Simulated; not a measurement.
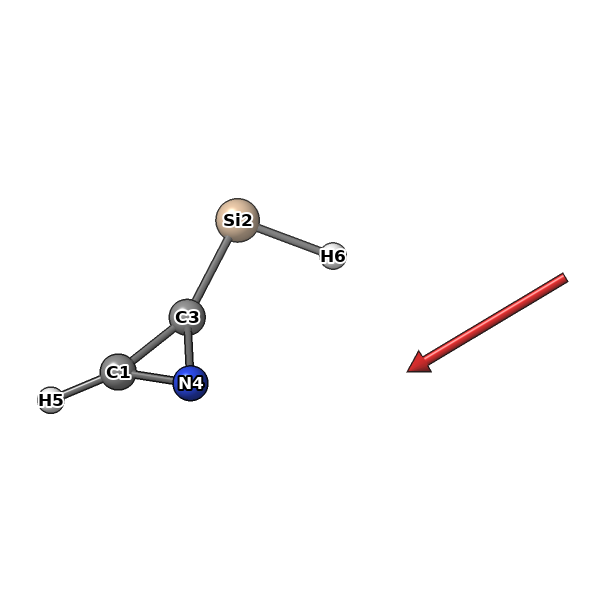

The arrow beside the molecule shows the direction of the dipole moment, from the negative to the positive end (its length means nothing). Charge 0, doublet. The computed structure is the end point of a PBE-D4/def2-SVP optimisation. No frequency run is at hand to confirm it as a minimum. Level of theory: UKS PBE-D4/def2-SVP.

**How large is the dipole moment?**

2.88 D; it points from the side of H6 to the side of H5 (the outermost atoms at the two ends).

Cost: the run behind this (6 atoms in its input) took 23 s of wall time on 2 threads of Arm Neoverse V1. The host was shared, and the program was a development build.
